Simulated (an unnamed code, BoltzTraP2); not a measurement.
# SiPbN2 (invented, chalcopyrite type): band edges, effective masses and transport, part 3 of 5

Aim: where do the bands of SiPbN2 (invented, chalcopyrite type) have their extrema, how heavy are electrons and holes, and what Seebeck coefficient follows?

unnamed code; DFT LDA, scalar-relativistic, plane waves, PAW.

So far, gap on the ground-state mesh (eV): step 3 (rough relaxation) 0.287. The relaxed cell has a = 5.353, c = 7.346 Å (conventional setting).

### Step 4. Relaxation

Gaps and masses hang on the geometry, which is therefore relaxed at this level first.

The input, input.yaml:

```yaml
crystal:
  lattice:
    - [-2.6763719248, 2.6763719248, 3.6732448204]
    - [2.6763719248, -2.6763719248, 3.6732448204]
    - [2.6763719248, 2.6763719248, -3.6732448204]
  atoms:
    - { symbol: Pb, position: [0.0, 0.0, 0.0] }
    - { symbol: Pb, position: [0.75, 0.25, 0.5] }
    - { symbol: Si, position: [0.5, 0.5, 0.0] }
    - { symbol: Si, position: [0.25, 0.75, 0.5] }
    - { symbol: "N", position: [0.375, 0.7401246952, -0.1348753048] }
    - { symbol: "N", position: [0.875, 0.5098753048, 0.1348753048] }
    - { symbol: "N", position: [0.2598753048, 0.125, 0.6348753048] }
    - { symbol: "N", position: [0.4901246952, 0.625, 0.3651246952] }
kpoints:
  mp_grid: { grid: [10, 10, 10] }
hamiltonian:
  xc: lda
scf:
  occupations: { method: gaussian, width: 0.01 }
output:
  forces: true
  stress: true
  eigenvalues: true
  write_density: true
  write_potential: true
  elf: true
  volumetric_format: npy
relax:
  adjacent_minimum: "off"
  f_tol: 0.005
  max_steps: 80
  cell: { stress_tol: 0.05 }
```

The run is started by

```bash
> dft run input.yaml --threads 4 --pin off --max-ram 9216MiB --backend cpu --events-out ev --progress --plain --runs-dir out
```

Numbers of over 12 decimals in the logs are rounded to 6 here.

The program printed:

```text
[...]
Crystal: 8 atoms, lattice volume = 105.245 Å³
Basis set: ecut = 420 eV, 2069 PW (Γ)
Bands: 36, of which v1, the nominal top of the filled ones, is band 28 counted from 1 (27 counted from 0)
Symmetry: 8 space group operations
[...]
k-points: 102 of 1000 (time reversal used)
[...]
SCF iter   1: F=—  HF=-25921.020295 eV  |F-HF|=—  |Δ(HF+E_count)|=         —  Δρ=1.05e-2  dr2=1.32e-1  ethr=1.77e-3  ⟨swp⟩=7.8  Hψ=18350  notcnv=0
[...]
SCF iter   6: F=-25920.987177 eV  HF=-25920.987177 eV  |F-HF|=5.70e-9  |Δ(HF+E_count)|=   6.14e-8  Δρ=5.57e-6  dr2=1.89e-8  ethr=1.79e-10  ⟨swp⟩=16.0  Hψ=30071  notcnv=0
SCF 1 converged in 6 iterations: F = -25920.987177 eV  dr2 = 1.89e-8
[...]
relax step   1: F+E_penalty+E_count = -25920.98717654 eV  Δ(F+E_penalty+E_count) = +0.000e0 eV  max|allowed force component| = 2.103e-2 eV/Å  Δτ_max = 0.0000 Å  P = -0.028 GPa  Ω = 105.245 Å³  (6 SCF iters, dr2 threshold 1.00e-7 eV, accepted)
Crystal: 8 atoms, lattice volume = 105.295 Å³
Basis set: ecut = 420 eV, 2053 PW (Γ)
[...]
SCF iter   6: F=-25920.987275 eV  HF=-25920.987275 eV  |F-HF|=1.09e-11  |Δ(HF+E_count)|=  4.73e-11  Δρ=9.65e-8  dr2=7.84e-12  ethr=1.01e-12  ⟨swp⟩=5.9  Hψ=20687  notcnv=0
SCF 2 converged in 6 iterations: F = -25920.987275 eV  dr2 = 7.84e-12
relax step   2: F+E_penalty+E_count = -25920.98727494 eV  Δ(F+E_penalty+E_count) = -9.840e-5 eV  max|allowed force component| = 4.639e-3 eV/Å  Δτ_max = 0.0019 Å  P = -0.115 GPa  Ω = 105.295 Å³  energy of the carried Pulay correction = -1.388e-4 eV  (6 SCF iters, accepted)
Crystal: 8 atoms, lattice volume = 105.163 Å³
[...]
SCF iter   6: F=-25920.987696 eV  HF=-25920.987696 eV  |F-HF|=7.28e-12  |Δ(HF+E_count)|=  3.64e-12  Δρ=7.94e-8  dr2=6.24e-12  ethr=1.00e-12  ⟨swp⟩=6.2  Hψ=20352  notcnv=0
SCF 3 converged in 6 iterations: F = -25920.987696 eV  dr2 = 6.24e-12
relax step   3: F+E_penalty+E_count = -25920.98769610 eV  Δ(F+E_penalty+E_count) = -4.212e-4 eV  max|allowed force component| = 5.296e-3 eV/Å  Δτ_max = 0.0005 Å  P = +0.081 GPa  Ω = 105.163 Å³  energy of the carried Pulay correction = +2.295e-4 eV  (6 SCF iters, accepted)
[...]
relax step   4: F+E_penalty+E_count = -25920.98758813 eV  Δ(F+E_penalty+E_count) = +1.080e-4 eV  max|allowed force component| = 1.905e-3 eV/Å  Δτ_max = 0.0002 Å  P = +0.007 GPa  Ω = 105.206 Å³  energy of the carried Pulay correction = +1.085e-4 eV  (6 SCF iters, accepted)
[...]
SCF iter   1: F=—  HF=-25920.987463 eV  |F-HF|=—  |Δ(HF+E_count)|=         —  Δρ=1.71e-5  dr2=3.07e-8  ethr=3.69e-7  ⟨swp⟩=3.7  Hψ=28339  notcnv=0
eigensolver tolerance schedule: the retry pair's looser diagonalisation over-reported the residual by 6712.99 of it (diagonalisation noise at 3.96 of the residual, at the tolerance the schedule requests for it); recorded, not acted on — ethr = c·dr2/N_el stays at c = 1.0e-1
[...]
SCF iter   2: F=—  HF=-25920.987464 eV  |F-HF|=—  |Δ(HF+E_count)|=   3.76e-7  Δρ=8.90e-6  dr2=8.24e-9  ethr=5.49e-11  ⟨swp⟩=3.6  Hψ=9309  notcnv=0
[...]
SCF iter   8: F=-25920.987464 eV  HF=-25920.987464 eV  |F-HF|=0.00e0  |Δ(HF+E_count)|=  7.28e-12  Δρ=6.46e-10  dr2=4.59e-16  ethr=1.00e-12  ⟨swp⟩=3.2  Hψ=11204  notcnv=0
SCF 5 converged in 8 iterations: F = -25920.987464 eV  dr2 = 4.59e-16
relax step   5: F+E_penalty+E_count = -25920.98746353 eV  Δ(F+E_penalty+E_count) = +1.246e-4 eV  max|allowed force component| = 1.926e-3 eV/Å  Δτ_max = 0.0000 Å  P = +0.006 GPa  Ω = 105.206 Å³  stress off target by 1.24e-2 GPa  SCF on the basis re-selected at this cell (its energy is not comparable with the rows above)  (8 SCF iters)
basis re-selected at this cell: Δ(F+E_penalty+E_count) = +1.246e-4 eV, ΔP = -0.001 GPa vs the last step (what re-selecting the basis moved, of the pressure what is left beyond the Pulay correction that the steps carried, after the strain that the cell walked since its last selection, with what the two solves' SCF thresholds leave and, on support functions, any second-order correction that the steps lacked; it is no m [...]
SCF converged after 8 iterations
Free energy (F): -25920.987464 eV
[...]
Internal energy: -25920.987464 eV  (E = F + TS)
E sigma→0 (E₀):  -25920.987464 eV
Fermi energy:    11.067236 eV
[...]
--- Forces (eV/Å), atoms counted from 1 ---
  atom   1  Pb     0.00000000     0.00000000    -0.00000000
  atom   2  Pb     0.00000000    -0.00000000    -0.00000000
  atom   3  Si     0.00000000    -0.00000000     0.00000000
  atom   4  Si     0.00000000     0.00000000     0.00000000
  atom   5  N      0.00192627     0.00000000    -0.00000000
  atom   6  N     -0.00192627     0.00000000    -0.00000000
  atom   7  N     -0.00000000    -0.00192627     0.00000000
  atom   8  N      0.00000000     0.00192627    -0.00000000
  max |Σ_I F_I| component: 1.11e-16 eV/Å
--- Stress (GPa, compression-positive) ---
        0.012365       0.000000      -0.000000
        0.000000       0.012365      -0.000000
        0.000000      -0.000000      -0.007972
  P = ⅓ Tr σ = 0.0056 GPa (0.056 kbar)
--- Band table (eV; the first three rows and the last of 102) ---
  k-point 0: bands = [... 24 lower, 8.8633, 8.8633, 9.1037, 10.0619, 11.2069, 14.0333, 14.0333, 16.1601, ... 4 higher]
  k-point 1: bands = [... 24 lower, 8.5806, 9.0193, 9.2189, 10.2822, 11.4059, 13.9585, 14.0094, 15.9226, ... 4 higher]
  k-point 2: bands = [... 24 lower, 8.3844, 8.8369, 10.0464, 10.5480, 11.8345, 13.9605, 14.0621, 15.5694, ... 4 higher]
  k-point 101: bands = [... 24 lower, 9.5458, 9.5458, 10.2796, 10.2796, 13.1019, 13.1019, 13.7162, 13.7162, ... 4 higher]
--- Relaxed structure (4 steps of the walk, 4 accepted, 1 SCFs on fresh bases) ---
[...]
cell:  # Å, volume = 105.2062 Å³
    - [-2.679702, 2.679702, 3.662757]
    - [2.679702, -2.679702, 3.662757]
    - [2.679702, 2.679702, -3.662757]
  atoms:
    - { symbol: Pb, position: [0, 0, 0] }
    - { symbol: Pb, position: [0.750000, 0.250000, 0.500000] }
    - { symbol: Si, position: [0.5, 0.5, 0] }
    - { symbol: Si, position: [0.250000, 0.750000, 0.500000] }
    - { symbol: N, position: [0.375000, 0.739709, -0.135291] }
    - { symbol: N, position: [0.875, 0.510291, 0.135291] }
    - { symbol: N, position: [0.260291, 0.125, 0.635291] }
    - { symbol: N, position: [0.489709, 0.625, 0.364709] }
```

Elapsed: 19 s, on 4 threads of AMD EPYC 9R45, shared host; peak memory 0.7 GiB.

Step by step:

| step | energy less that of the first step (eV) | largest force component (eV/Å) | pressure (GPa) | volume (Å³) |
| --- | --- | --- | --- | --- |
| 1 | 0.0000 | 0.0210 | -0.03 | 105.25 |
| 2 | -0.0001 | 0.0046 | -0.11 | 105.30 |
| 3 | -0.0005 | 0.0053 | 0.08 | 105.16 |
| 4 | -0.0004 | 0.0019 | 0.01 | 105.21 |
| 5* | -0.0003 | 0.0019 | 0.01 | 105.21 |

Relaxation steps marked * repeat the geometry before them on a plane-wave basis chosen anew for their cell, so energy and pressure can jump there.

Forces are held to the 8 operations that the run works with; a distortion that breaks them can't arise in this run.

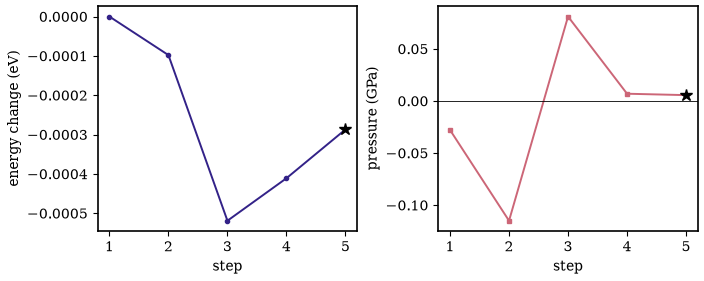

Energy and pressure along the relaxation. Stars mark steps on a basis chosen anew.

| conventional cell, symmetrised | before | after | change |
| --- | --- | --- | --- |
| a (Å) | 5.353 | 5.359 | +0.1 % |
| b (Å) | 5.353 | 5.359 | +0.1 % |
| c (Å) | 7.346 | 7.326 | -0.3 % |
| volume (Å³/atom) | 13.16 | 13.15 | -0.0 % |

The relaxed structure:

```cif
data_structure
_symmetry_space_group_name_H-M 'P 1'
_symmetry_Int_Tables_number 1
_cell_length_a 5.2704
_cell_length_b 5.2704
_cell_length_c 5.2704
_cell_angle_alpha 118.880
_cell_angle_beta 118.880
_cell_angle_gamma 91.951
_cell_volume 105.21
loop_
_atom_site_label
_atom_site_type_symbol
_atom_site_fract_x
_atom_site_fract_y
_atom_site_fract_z
_atom_site_occupancy
Pb1 Pb 0.00000 0.00000 0.00000 1
Pb2 Pb 0.75000 0.25000 0.50000 1
Si3 Si 0.50000 0.50000 0.00000 1
Si4 Si 0.25000 0.75000 0.50000 1
N5 N 0.37500 0.73971 0.86471 1
N6 N 0.87500 0.51029 0.13529 1
N7 N 0.26029 0.12500 0.63529 1
N8 N 0.48971 0.62500 0.36471 1
```

This step gave:

* free energy: -25920.9875 eV
* pressure: 0.005586 GPa
* energy per atom: -3240.1234 eV
* volume per atom: 13.15 Å³
* VBM k: 0.3, -0.3000, 0.3
* gap on the ground-state mesh: 0.2797 eV
* direct gap on the ground-state mesh: 0.9542 eV

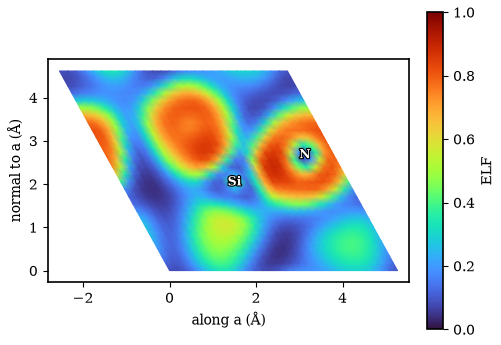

ELF in the ac plane of the cell as run, not the conventional one, at fractional y = 0.500, with atoms of Si and N within 0.2 Å of it. It is the smooth field of the valence electrons, not physical close to the nuclei. The map starts off the cell's origin, so that atoms lie inside it.

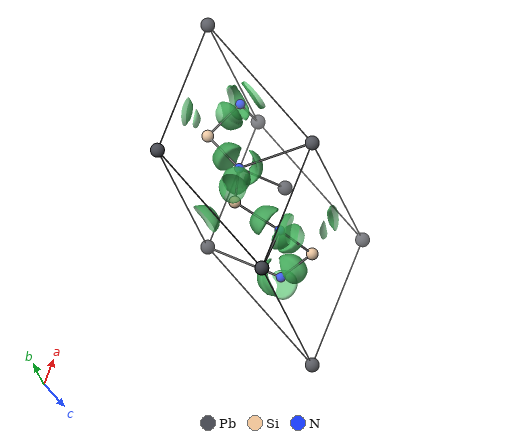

Surface of ELF = 0.82. Drawn on the cell as run, not the conventional one. Bonds to atoms that aren't drawn are left out.

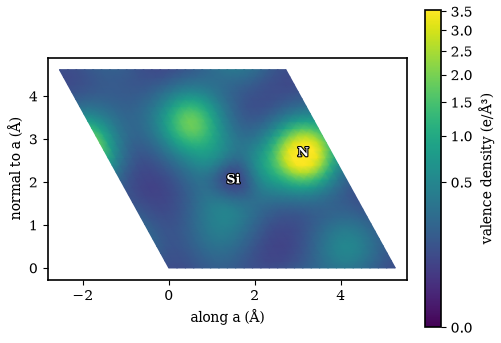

Valence density in the ac plane of the cell as run, not the conventional one, at fractional y = 0.500, with atoms of Si and N within 0.2 Å of it. It is the smooth field of the valence electrons, not physical close to the nuclei. The map starts off the cell's origin, so that atoms lie inside it. The colour scale is stretched toward low values.

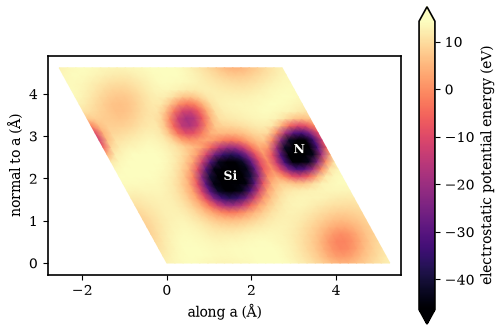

Electrostatic potential energy in the ac plane of the cell as run, not the conventional one, at fractional y = 0.500, with atoms of Si and N within 0.2 Å of it. With pseudopotentials it is smooth inside the atoms' cores, unlike the true potential. The map starts off the cell's origin, so that atoms lie inside it.

### Step 5. Tight relaxation

The runs that follow take small differences, which need a base closer to rest than an ordinary relaxation gives.

The input, input.yaml:

```yaml
crystal:
  lattice:
    - [-2.6797024244, 2.6797024244, 3.6627571958]
    - [2.6797024244, -2.6797024244, 3.6627571958]
    - [2.6797024244, 2.6797024244, -3.6627571958]
  atoms:
    - { symbol: Pb, position: [0.0, 0.0, 0.0] }
    - { symbol: Pb, position: [0.75, 0.25, 0.5] }
    - { symbol: Si, position: [0.5, 0.5, 0.0] }
    - { symbol: Si, position: [0.25, 0.75, 0.5] }
    - { symbol: "N", position: [0.375, 0.7397089492, -0.1352910508] }
    - { symbol: "N", position: [0.875, 0.5102910508, 0.1352910508] }
    - { symbol: "N", position: [0.2602910508, 0.125, 0.6352910508] }
    - { symbol: "N", position: [0.4897089492, 0.625, 0.3647089492] }
kpoints:
  mp_grid: { grid: [10, 10, 10] }
hamiltonian:
  xc: lda
scf:
  occupations: { method: fixed }
output:
  forces: true
  stress: true
  eigenvalues: true
relax:
  adjacent_minimum: "off"
  f_tol: 0.001
  max_steps: 60
  cell: { stress_tol: 0.01 }
```

The program printed:

```text
[...]
Crystal: 8 atoms, lattice volume = 105.206 Å³
Basis set: ecut = 420 eV, 2053 PW (Γ)
Bands: 36, of which v1, the nominal top of the filled ones, is band 28 counted from 1 (27 counted from 0)
Symmetry: 8 space group operations
[...]
k-points: 102 of 1000 (time reversal used)
[...]
- [2.680192, 2.680192, -3.661153]
  atoms:
    - { symbol: Pb, position: [0, 0, 0] }
    - { symbol: Pb, position: [0.750000, 0.25, 0.5] }
    - { symbol: Si, position: [0.500000, 0.500000, 0] }
    - { symbol: Si, position: [0.25, 0.750000, 0.5] }
    - { symbol: N, position: [0.375000, 0.739751, -0.135249] }
    - { symbol: N, position: [0.875, 0.510249, 0.135249] }
    - { symbol: N, position: [0.260249, 0.125000, 0.635249] }
    - { symbol: N, position: [0.489751, 0.625, 0.364751] }
[key lines of the parts left out:]
SCF converged after 5 iterations
Free energy (F): -25920.987473 eV
Fermi energy:    10.927052 eV
P = ⅓ Tr σ = -0.0023 GPa (-0.023 kbar)
```

Wall time 19 s (4 threads); peak memory 0.68 GiB.

Little changed from the start: no atom moved by 0.005 Å and no cell edge by 0.1 %.

Numbers from this step:

| Item | Value |
| --- | --- |
| pressure | -0.002331 GPa |
| gap on the ground-state mesh | 0.2852 eV |
| direct gap on the ground-state mesh | 0.9570 eV |

### Step 6. Bands over the whole zone

Transport needs the bands over the whole zone. They are solved at fixed density on 14×14×14 points, with empty bands.

The input, input.yaml:

```yaml
crystal:
  lattice:
    - [-2.680192372, 2.680192372, 3.6611532325]
    - [2.680192372, -2.680192372, 3.6611532325]
    - [2.680192372, 2.680192372, -3.6611532325]
  atoms:
    - { symbol: Pb, position: [0.0, 0.0, 0.0] }
    - { symbol: Pb, position: [0.75, 0.25, 0.5] }
    - { symbol: Si, position: [0.5, 0.5, 0.0] }
    - { symbol: Si, position: [0.25, 0.75, 0.5] }
    - { symbol: "N", position: [0.375, 0.7397510259, -0.1352489741] }
    - { symbol: "N", position: [0.875, 0.5102489741, 0.1352489741] }
    - { symbol: "N", position: [0.2602489741, 0.125, 0.6352489741] }
    - { symbol: "N", position: [0.4897510259, 0.625, 0.3647510259] }
kpoints:
  mp_grid: { grid: [10, 10, 10] }
  band_path:
    path:
      - [[0.0, 0.0, 0.0], [0.0, 0.0, 0.5], [0.25, 0.25, 0.25], [0.0, 0.5, 0.0], [0.0, 0.0, 0.0], [0.5, 0.5, -0.5], [0.38397881, 0.61602119, -0.38397881]]
      - [[-0.38397881, 0.38397881, 0.38397881], [0.0, 0.0, 0.0]]
      - [[0.0, 0.0, 0.5], [-0.26795763, 0.26795763, 0.5]]
      - [[0.5, 0.5, -0.26795763], [0.5, 0.5, -0.5]]
    npoints: 8
hamiltonian:
  xc: lda
scf:
  occupations: { method: gaussian, width: 0.01 }
  n_extra_bands: 14
output:
  eigenvalues: true
  boltztrap: { nscf_kmesh: [14, 14, 14] }
checkpoint:
  read: start.run
  write: ck
  compress: false
  write_wavefunctions: false
  write_every: 100000
```

The program printed:

```text
[...]
Crystal: 8 atoms, lattice volume = 105.199 Å³
Basis set: ecut = 420 eV, 2053 PW (Γ)
Bands: 42, of which v1, the nominal top of the filled ones, is band 28 counted from 1 (27 counted from 0)
Symmetry: 8 space group operations
[...]
k-points: 102 of 1000 (time reversal used)
[...]
SCF iter   7: F=-25920.987473 eV  HF=-25920.987473 eV  |F-HF|=0.00e0  |Δ(HF+E_count)|=    0.00e0  Δρ=1.07e-8  dr2=5.40e-14  ethr=1.00e-12  ⟨swp⟩=2.0  Hψ=11817  notcnv=0
SCF 1 converged in 7 iterations: F = -25920.987473 eV  dr2 = 5.40e-14
[...]
NSCF: frozen V_eff on 76 k-points
[...]
SCF converged after 7 iterations
Free energy (F): -25920.987473 eV
[...]
Internal energy: -25920.987473 eV  (E = F + TS)
E sigma→0 (E₀):  -25920.987473 eV
Fermi energy:    11.069884 eV
[...]
--- Band table (eV; the first three rows and the last of 102) ---
  k-point 0: bands = [... 24 lower, 8.8649, 8.8649, 9.1059, 10.0627, 11.2122, 14.0351, 14.0351, 16.1629, ... 10 higher]
  k-point 1: bands = [... 24 lower, 8.5820, 9.0214, 9.2191, 10.2832, 11.4108, 13.9596, 14.0113, 15.9206, ... 10 higher]
  k-point 2: bands = [... 24 lower, 8.3851, 8.8383, 10.0468, 10.5491, 11.8380, 13.9626, 14.0620, 15.5717, ... 10 higher]
  k-point 101: bands = [... 24 lower, 9.5466, 9.5466, 10.2821, 10.2821, 13.1037, 13.1037, 13.7189, 13.7189, ... 10 higher]
```

Wall time 14 s (4 threads); peak memory 0.85 GiB; 51 s of CPU time.

Electronic bands along the path, in eV, zero at the Fermi level of the run; v1 is the highest filled band, c1 the lowest empty one:

| point | v4 | v3 | v2 | v1 | c1 | c2 | c3 | c4 |
| --- | --- | --- | --- | --- | --- | --- | --- | --- |
| Γ | -2.21 | -2.21 | -1.96 | -1.01 | 0.14 | 2.96 | 2.96 | 5.09 |
| X | -1.94 | -1.94 | -1.46 | -1.46 | 2.38 | 2.38 | 3.51 | 3.51 |
| P | -1.94 | -1.94 | -1.69 | -1.69 | 2.15 | 2.15 | 3.91 | 3.91 |
| N | -1.93 | -1.16 | -0.97 | -0.30 | 1.40 | 2.24 | 2.40 | 4.59 |
| Γ | -2.21 | -2.21 | -1.96 | -1.01 | 0.14 | 2.96 | 2.96 | 5.09 |
| M | -1.52 | -1.52 | -0.79 | -0.79 | 2.03 | 2.03 | 2.65 | 2.65 |
| S | -2.13 | -1.62 | -1.25 | -0.34 | 1.17 | 2.20 | 2.89 | 3.92 |
| jump to S0 | -2.13 | -1.62 | -1.25 | -0.34 | 1.17 | 2.20 | 2.89 | 3.92 |
| Γ | -2.21 | -2.21 | -1.96 | -1.01 | 0.14 | 2.96 | 2.96 | 5.09 |
| jump to X | -1.94 | -1.94 | -1.46 | -1.46 | 2.38 | 2.38 | 3.51 | 3.51 |
| R | -1.94 | -1.94 | -0.98 | -0.98 | 1.68 | 1.68 | 3.46 | 3.46 |
| jump to G | -1.94 | -1.94 | -0.98 | -0.98 | 1.68 | 1.68 | 3.46 | 3.46 |
| M | -1.52 | -1.52 | -0.79 | -0.79 | 2.03 | 2.03 | 2.65 | 2.65 |

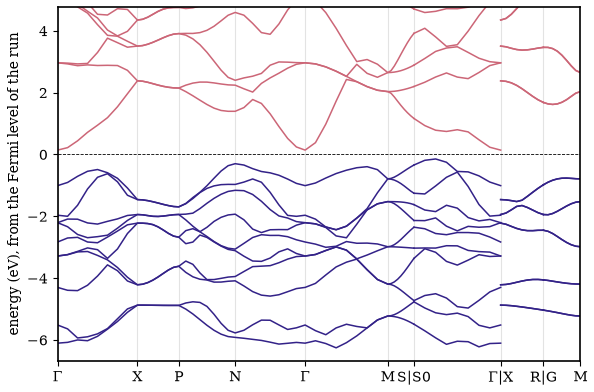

Electronic bands along the path; lines of filled and empty bands in two colours.

On this path the gap is indirect, 0.29 eV, with the valence top between S0 and Γ and the conduction bottom at Γ. The least direct gap is 0.93 eV.

### Step 7. Search between mesh points

An extremum need not lie on a mesh point. Small steps around each candidate give slope and curvature, and a Newton step moves towards the true extremum.

input.yaml, the sections that differ from step 6:

```yaml
kpoints:
  mp_grid: { grid: [10, 10, 10] }
output:
  eigenvalues: true
  eigenstates:
    kpoints:
      - [0.285714286, -0.285714286, 0.285714286]
      - [0.263583563, -0.263583563, 0.307845009]
      - [0.307845009, -0.307845009, 0.307845009]
      - [0.315944939, -0.255483632, 0.255483632]
      - [0.285714286, -0.285714286, 0.317011854]
      - [0.254416717, -0.254416717, 0.285714286]
      - [0.291441802, -0.248689201, 0.27998677]
      - [0.248689201, -0.291441802, 0.32273937]
      [... 30 more points cut here ...]
# crystal, hamiltonian, scf, checkpoint: as in step 6
```

The program printed:

```text
[...]
Crystal: 8 atoms, lattice volume = 105.199 Å³
Basis set: ecut = 420 eV, 2053 PW (Γ)
Bands: 42, of which v1, the nominal top of the filled ones, is band 28 counted from 1 (27 counted from 0)
Symmetry: 8 space group operations
[...]
k-points: 102 of 1000 (time reversal used)
[...]
SCF iter   7: F=-25920.987473 eV  HF=-25920.987473 eV  |F-HF|=0.00e0  |Δ(HF+E_count)|=    0.00e0  Δρ=1.07e-8  dr2=5.40e-14  ethr=1.00e-12  ⟨swp⟩=2.0  Hψ=11817  notcnv=0
SCF 1 converged in 7 iterations: F = -25920.987473 eV  dr2 = 5.40e-14
[...]
SCF converged after 7 iterations
Free energy (F): -25920.987473 eV
[...]
Internal energy: -25920.987473 eV  (E = F + TS)
E sigma→0 (E₀):  -25920.987473 eV
Fermi energy:    11.069884 eV
[...]
--- Band table (eV; the first three rows and the last of 102) ---
  k-point 0: bands = [... 24 lower, 8.8649, 8.8649, 9.1059, 10.0627, 11.2122, 14.0351, 14.0351, 16.1629, ... 10 higher]
  k-point 1: bands = [... 24 lower, 8.5820, 9.0214, 9.2191, 10.2832, 11.4108, 13.9596, 14.0113, 15.9206, ... 10 higher]
  k-point 2: bands = [... 24 lower, 8.3851, 8.8383, 10.0468, 10.5491, 11.8380, 13.9626, 14.0620, 15.5717, ... 10 higher]
  k-point 101: bands = [... 24 lower, 9.5466, 9.5466, 10.2821, 10.2821, 13.1037, 13.1037, 13.7189, 13.7189, ... 10 higher]
```

Elapsed: 6 s, on 4 threads; peak memory 0.68 GiB; 22 s of CPU time.

(Continued in part 4 of 5.)

[Launcher and loader lines and one remark on files are left out of these logs.]

[Logs are printed without paths, hosts, clocks, repeated set-up lines and the standing remarks that a program may print on its own settings, such as how far it seeks lower states.]

[Hosts, paths, dates, database ids (printed as entryN), source tags and the programs' standing remarks are cut or masked in the printed files.]
